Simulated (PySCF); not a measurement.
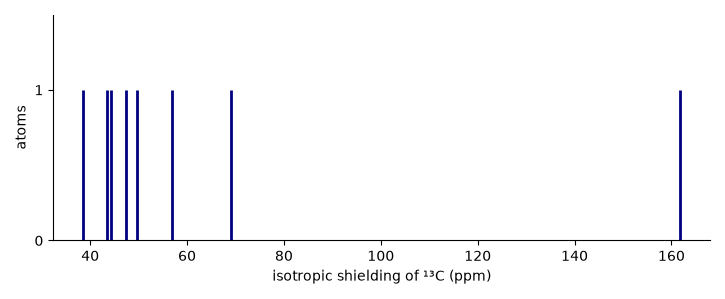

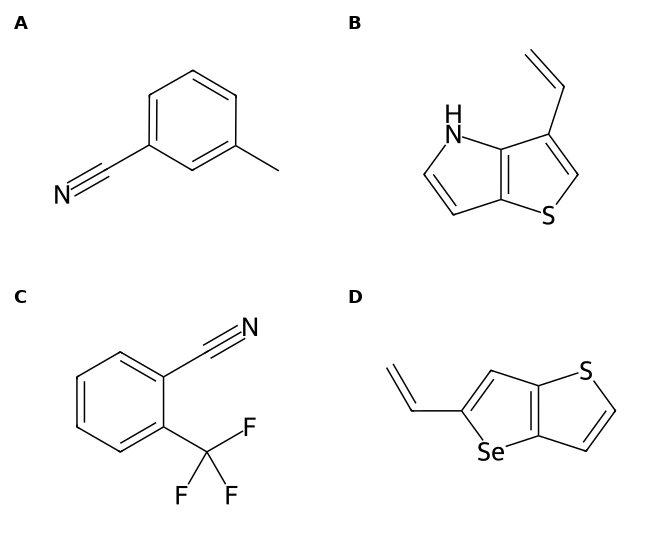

The sticks are computed shieldings of one of the molecules, for one fixed geometry (PBE0-D3(BJ)/def2-SVP) without averaging over rotations. Low shielding means a high chemical shift. Method: GIAO PBE0/pcSseg-1 NMR shielding, non-relativistic, IEF-PCM chloroform (PySCF 2.14.0).

Match the spectrum to a structure.

Answer. A, `Cc1cccc(C#N)c1`. Its 8 C atoms give lines at 38.5, 43.5, 44.3, 47.3, 49.7, 56.8, 69.1, 161.8 ppm.

Cost: 4 timed runs behind this (PBE0/pcSseg-1 NMR shielding; inputs of 16 to 17 atoms) took 68 s to 1.9 min of wall time each, on one thread (processor not recorded).
